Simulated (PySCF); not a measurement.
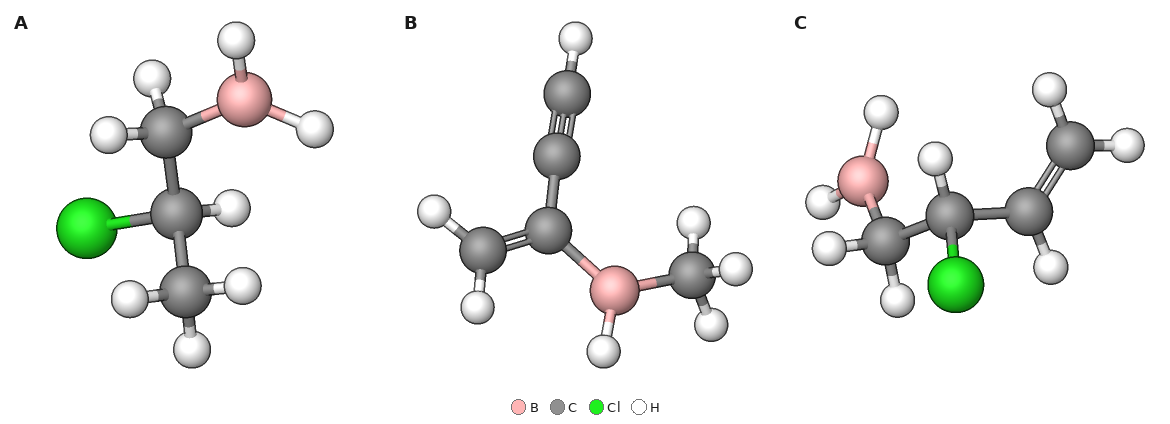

Source: calculation with PySCF.

```xyz
13
charge 0, multiplicity 1
B     1.6802    0.4003   -0.6691
C     0.6853   -0.7065   -0.2131
C    -0.4360   -0.2922    0.7181
C    -1.4768    0.5837    0.0531
Cl   -1.2527   -1.7618    1.3977
H     2.4957    0.1486   -1.5262
H     1.7029    1.4965   -0.1527
H     0.2929   -1.2745   -1.0762
H     1.3498   -1.4391    0.2943
H    -0.0196    0.2210    1.5975
H    -2.2802    0.8472    0.7547
H    -1.0079    1.5159   -0.3017
H    -1.9243    0.0671   -0.8095
```

**Which panel shows the molecule in this file?**

A. The file holds C3H8BCl, `BC[C@@H](C)Cl`.

Timing: 3 timed runs behind this (inputs of 13 to 14 atoms) took 35 to 76 s of wall time each, on one thread of Arm Neoverse V1. The hosts were shared with other jobs.
